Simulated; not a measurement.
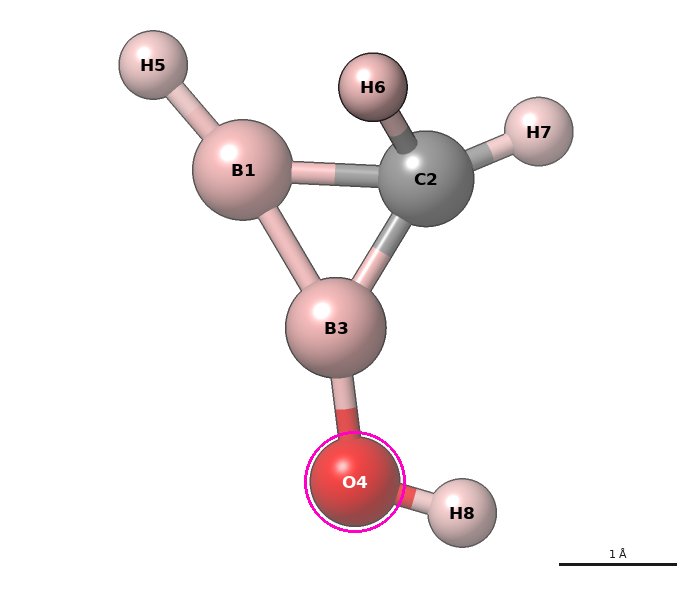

Orthographic view. Distant atoms are faded towards the background colour. Computed geometry: PBE0-D4/def2-TZVP optimisation. No frequency run is at hand to confirm it as a minimum.

> Which atoms are bonded to the circled atom?

The circled atom is O4; it is bonded to B3, H8.

> Which atom is nearest the viewer?

H6, 0.7 Å in front of the mean position.

> What is the shortest path along bonds from the circled atom to H7?

O4–B3–C2–H7, 3 bonds; through space the two are 3.40 Å apart.

> Which two atoms are farthest apart in space?

H5 and H8, 4.68 Å.

The PBE0-D4/def2-TZVP run behind this (8 atoms in its input) took 53 s of wall time on 2 threads of Intel Xeon Platinum 8259CL. The host was shared, and the program was a development build.
